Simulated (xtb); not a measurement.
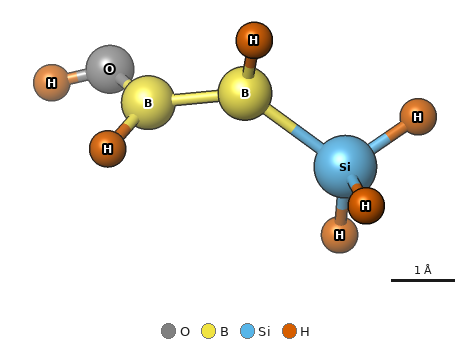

The starting structure (ball-and-stick view, seen at an oblique angle). Bond lengths as drawn: B–B 1.62 Å, B–H 1.21 to 1.22 Å, B–O 1.35 Å, B–Si 1.99 Å, H–O 0.96 Å and H–Si 1.46 Å.

# Geometry relaxation, with input and output: B₂SiH₆O (part 1 of 2)

B₂SiH₆O, computed with GFN1-xTB, GBSA solvent thf (xtb 6.7.1).

The geometry was optimised with GFN1-xTB.

Output:
```
* xtb version 6.7.1
   ID    Z sym.   atoms
    1    8 o      1
    2    5 b      2, 3
    3   14 si     4
    4    1 h      5-10

           -------------------------------------------------
          |                Calculation Setup                |
           -------------------------------------------------

          program call               : xtb mol.coord -o --gfn 1 --gbsa thf -I xcontrol
          coordinate file            : mol.coord
          omp threads                :                     1

           -------------------------------------------------
          |                 G F N 1 - x T B                 |
           -------------------------------------------------

      * Hamiltonian:
        H0-scaling (s, p, d)           1.850000    2.250000    2.000000
        zeta-weighting                 0.000000
      * Dispersion:
        s8                             2.400000
        a1                             0.630000
        a2                             5.000000
        s9                             0.000000
      * Repulsion:
        kExp                           1.500000
        rExp                           1.000000
      * Coulomb:
        alpha                          2.000000
        third order                    atomic
        anisotropic                    false
      * Halogen bond correction:
        rad-scale                      1.300000
        damping                        0.440000

      * Solvation model:               GBSA
        Solvent                        thf
        Parameter file                 internal GFN1-xTB/GBSA
        Dielectric constant                1.0000E+01
        Reference state                gsolv [1 M gas/solution]
        Free energy shift                  2.8487E-03 Eh       1.7876E+00 kcal/mol
        Temperature                        2.9815E+02 K
        Density                            8.8300E-01 kg/L
        Solvent mass                       7.2106E+01 g/mol
        Interaction kernel             Still
        Born radius scaling (c1)           1.6158E+00
        Born radii integrator          GBOBC
        Born offset                        0.0000E+00 a0       0.0000E+00 AA
        H-bond correction              true
        Ion screening                  false
        Surface tension                    1.0000E-05 Eh       1.5569E+01 dyn/cm
        Grid points                               974 per atom

          ...................................................
          :                      SETUP                      :
          :.................................................:
          :  # basis functions                  34          :
          :  # atomic orbitals                  33          :
          :  # shells                           21          :
          :  # electrons                        22          :
          :  # halogen bonds                     0          :
          :  max. iterations                   250          :
          :  Hamiltonian                  GFN1-xTB          :
          :  restarted?                      false          :
          :  GBSA solvation                   true          :
          :  PC potential                    false          :
          :  electronic temp.          300.0000000     K    :
          :  accuracy                    1.0000000          :
          :  -> integral cutoff          0.2500000E+02      :
          :  -> integral neglect         0.1000000E-07      :
          :  -> SCF convergence          0.1000000E-05 Eh   :
          :  -> wf. convergence          0.2000000E-04 e    :
          :  Broyden damping             0.4000000          :
          :  net charge                          0          :
          :  unpaired electrons                  0          :
          ...................................................

 iter      E             dE          RMSdq      gap      omega  full diag
   1    -12.6903209 -0.126903E+02  0.705E+00    2.55       0.0  T
   2    -12.7175358 -0.272149E-01  0.412E+00    2.50       1.0  T
   3    -12.7184072 -0.871326E-03  0.865E-01    2.51       1.0  T
   4    -12.7196231 -0.121594E-02  0.428E-01    2.47       1.0  T
   5    -12.7208132 -0.119005E-02  0.920E-02    2.49       1.0  T
   6    -12.7208727 -0.595005E-04  0.653E-03    2.50       4.8  T
   7    -12.7208727 -0.183519E-07  0.449E-03    2.50       7.0  T
   8    -12.7208728 -0.102778E-06  0.155E-03    2.50      20.4  T
   9    -12.7208728 -0.121850E-07  0.354E-04    2.50      89.3  T
  10    -12.7208728 -0.837884E-09  0.248E-05    2.50    1272.6  T
  11    -12.7208728 -0.178524E-11  0.773E-06    2.50    4090.0  T

   *** convergence criteria satisfied after 11 iterations ***

         #    Occupation            Energy/Eh            Energy/eV
      -------------------------------------------------------------
         1        2.0000           -0.7813508             -21.2616
       ...           ...                  ...                  ...
         5        2.0000           -0.5566036             -15.1460
         6        2.0000           -0.5501784             -14.9711
         7        2.0000           -0.4920060             -13.3882
         8        2.0000           -0.4749864             -12.9250
         9        2.0000           -0.4736808             -12.8895
        10        2.0000           -0.4442551             -12.0888
        11        2.0000           -0.4152902             -11.3006 (HOMO)
        12                         -0.3235004              -8.8029 (LUMO)
        13                         -0.2274425              -6.1890
        14                         -0.1836394              -4.9971
        15                         -0.1753919              -4.7727
        16                         -0.1733054              -4.7159
       ...                                ...                  ...
        33                          1.4139173              38.4746
      -------------------------------------------------------------
                  HL-Gap            0.0917898 Eh            2.4977 eV
             Fermi-level           -0.3693953 Eh          -10.0518 eV

 SCC (total)                   0 d,  0 h,  0 min,  0.013 sec
 SCC setup                      ...        0 min,  0.001 sec (  4.830%)
 Dispersion                     ...        0 min,  0.000 sec (  0.314%)
 classical contributions        ...        0 min,  0.000 sec (  0.142%)
 integral evaluation            ...        0 min,  0.003 sec ( 19.936%)
 iterations                     ...        0 min,  0.004 sec ( 29.397%)
 molecular gradient             ...        0 min,  0.006 sec ( 43.834%)
 printout                       ...        0 min,  0.000 sec (  1.386%)

         :::::::::::::::::::::::::::::::::::::::::::::::::::::
         ::                     SUMMARY                     ::
         :::::::::::::::::::::::::::::::::::::::::::::::::::::
         :: total energy             -12.607293261376 Eh    ::
         :: total w/o Gsasa/hb       -12.601418984410 Eh    ::
         :: gradient norm              0.004953675404 Eh/a0 ::
         :: HOMO-LUMO gap              2.497727649170 eV    ::
         ::.................................................::
         :: SCC energy               -12.720872788685 Eh    ::
         :: -> electrostatic           0.045086234680 Eh    ::
         :: -> Gsolv                  -0.011055424186 Eh    ::
         ::    -> Gelec               -0.005181147220 Eh    ::
         ::    -> Gsasa               -0.004587098605 Eh    ::
         ::    -> Ghb                 -0.004135887270 Eh    ::
         ::    -> Gshift               0.002848708909 Eh    ::
         :: repulsion energy           0.116201463326 Eh    ::
         :: dispersion energy         -0.002621936017 Eh    ::
         :: halogen bond corr.         0.000000000000 Eh    ::
         :: add. restraining           0.000000000000 Eh    ::
         :: total charge              -0.000000000000 e     ::
         :::::::::::::::::::::::::::::::::::::::::::::::::::::

      -----------------------------------------------------------
     |                   =====================                   |
     |                        A N C O P T                        |
     |                   =====================                   |
     |               Approximate Normal Coordinate               |
     |                Rational Function Optimizer                |
      -----------------------------------------------------------
      -----------------------------------------------------------
     |                   =====================                   |
     |                        A N C O P T                        |
     |                   =====================                   |
     |               Approximate Normal Coordinate               |
     |                Rational Function Optimizer                |
      -----------------------------------------------------------

          ...................................................
          :                      SETUP                      :
          :.................................................:
          :   optimization level            normal          :
          :   max. optcycles                   200          :
          :   ANC micro-cycles                  20          :
          :   degrees of freedom                24          :
          :.................................................:
          :   RF solver                   davidson          :
          :   write xtbopt.log                true          :
          :   linear?                        false          :
          :   energy convergence         0.5000000E-05 Eh   :
          :   grad. convergence          0.1000000E-02 Eh/α :
          :   maxmium RF displ.          1.0000000          :
          :   Hlow (freq-cutoff)         0.1000000E-01      :
          :   Hmax (freq-cutoff)         5.0000000          :
          :   S6 in model hess.         20.0000000          :
          ...................................................

generating ANC from exact Hessian ...
Using Lindh-Hessian (1995)
 Shifting diagonal of input Hessian by    9.5434635700983941E-003
 Lowest  eigenvalues of input Hessian
    0.000000    0.000000    0.000000    0.000000    0.000000    0.000000
    0.010000    0.010966    0.011847    0.014740    0.019363    0.022317
    0.026106    0.026796    0.033955    0.035979    0.041968    0.059650
 Highest eigenvalues
    0.595990    0.599423    0.659539    0.858496    1.175262    1.661731

........................................................................
.............................. CYCLE    1 ..............................
........................................................................

 iter      E             dE          RMSdq      gap      omega  full diag
   1    -12.7208728 -0.127209E+02  0.155E-06    2.50       0.0  T
   2    -12.7208728 -0.213163E-13  0.450E-07    2.50   70324.5  T
   3    -12.7208728  0.355271E-13  0.222E-07    2.50  100000.0  T
     SCC iter.                  ...        0 min,  0.001 sec
     gradient                   ...        0 min,  0.005 sec
 * total energy  :   -12.6072933 Eh     change       -0.2629008E-12 Eh
   gradient norm :     0.0049537 Eh/α   predicted     0.0000000E+00 (-100.00%)
   displ. norm   :     0.0324641 α      lambda       -0.5154310E-04
   maximum displ.:     0.0192531 α      in ANC's #4, #6, #13, ...

........................................................................
.............................. CYCLE    2 ..............................
........................................................................

 iter      E             dE          RMSdq      gap      omega  full diag
   1    -12.7212791 -0.127213E+02  0.920E-03    2.50       0.0  T
   2    -12.7212799 -0.803365E-06  0.399E-03    2.50       7.9  T
   3    -12.7212800 -0.354591E-07  0.194E-03    2.50      16.3  T
   4    -12.7212800 -0.289004E-08  0.574E-04    2.50      55.1  T
   5    -12.7212800 -0.432525E-10  0.106E-04    2.50     298.4  T
   6    -12.7212800 -0.122853E-10  0.211E-05    2.50    1502.2  T
     SCC iter.                  ...        0 min,  0.002 sec
     gradient                   ...        0 min,  0.005 sec
 * total energy  :   -12.6073246 Eh     change       -0.3131178E-04 Eh
   gradient norm :     0.0022269 Eh/α   predicted    -0.2579783E-04 ( -17.61%)
   displ. norm   :     0.0261346 α      lambda       -0.2773968E-04
   maximum displ.:     0.0138878 α      in ANC's #14, #12, #6, ...

........................................................................
.............................. CYCLE    3 ..............................
........................................................................

 iter      E             dE          RMSdq      gap      omega  full diag
   1    -12.7217024 -0.127217E+02  0.101E-02    2.51       0.0  T
   2    -12.7217029 -0.492049E-06  0.443E-03    2.51       7.1  T
   3    -12.7217030 -0.223534E-07  0.184E-03    2.51      17.2  T
   4    -12.7217030 -0.708660E-09  0.378E-04    2.51      83.6  T
   5    -12.7217030 -0.306901E-10  0.856E-05    2.51     369.3  T
   6    -12.7217030 -0.755485E-11  0.102E-05    2.51    3106.3  T
     SCC iter.                  ...        0 min,  0.002 sec
     gradient                   ...        0 min,  0.006 sec
 * total energy  :   -12.6073335 Eh     change       -0.8954981E-05 Eh
   gradient norm :     0.0022522 Eh/α   predicted    -0.1387745E-04 (  54.97%)
   displ. norm   :     0.0174610 α      lambda       -0.1268803E-04
   maximum displ.:     0.0092622 α      in ANC's #4, #6, #7, ...

........................................................................
.............................. CYCLE    4 ..............................
........................................................................

 iter      E             dE          RMSdq      gap      omega  full diag
   1    -12.7217620 -0.127218E+02  0.520E-03    2.51       0.0  T
   2    -12.7217621 -0.968683E-07  0.193E-03    2.51      16.4  T
   3    -12.7217621 -0.391547E-08  0.689E-04    2.51      45.9  T
   4    -12.7217621 -0.932125E-10  0.672E-05    2.51     470.4  T
   5    -12.7217621 -0.629008E-11  0.211E-05    2.51    1496.2  T
     SCC iter.                  ...        0 min,  0.002 sec
     gradient                   ...        0 min,  0.007 sec
 * total energy  :   -12.6073414 Eh     change       -0.7828124E-05 Eh
   gradient norm :     0.0016141 Eh/α   predicted    -0.6347161E-05 ( -18.92%)
   displ. norm   :     0.0302240 α      lambda       -0.7153862E-05
   maximum displ.:     0.0180390 α      in ANC's #2, #6, #4, ...

........................................................................
.............................. CYCLE    5 ..............................
........................................................................

 iter      E             dE          RMSdq      gap      omega  full diag
   1    -12.7218342 -0.127218E+02  0.824E-03    2.52       0.0  T
   2    -12.7218345 -0.284276E-06  0.280E-03    2.52      11.3  T
   3    -12.7218345 -0.108473E-07  0.102E-03    2.52      30.9  T
   4    -12.7218345 -0.183164E-09  0.123E-04    2.52     257.5  T
   5    -12.7218345 -0.165858E-10  0.346E-05    2.52     914.0  T
     SCC iter.                  ...        0 min,  0.002 sec
     gradient                   ...        0 min,  0.008 sec
 * total energy  :   -12.6073458 Eh     change       -0.4491687E-05 Eh
   gradient norm :     0.0008246 Eh/α   predicted    -0.3577672E-05 ( -20.35%)
   displ. norm   :     0.0211985 α      lambda       -0.4657266E-05
   maximum displ.:     0.0130648 α      in ANC's #2, #14, #1, ...

   *** GEOMETRY OPTIMIZATION CONVERGED AFTER 5 ITERATIONS ***

------------------------------------------------------------------------
 total energy gain   :        -0.0000526 Eh       -0.0330 kcal/mol
 total RMSD          :         0.0285513 a0        0.0151 Å
 total power (kW/mol):        -0.0276132 (step)   -2.1478 (real)
------------------------------------------------------------------------
```

Run time: the xtb run behind this (10 atoms in its input) took 0.14 s of wall time on one thread of Intel Xeon at 2.5 GHz (Skylake/Cascade Lake). Command: `xtb mol.coord -o --gfn 1 --gbsa thf -I xcontrol > run.log`. The host was shared, so the time is rough.
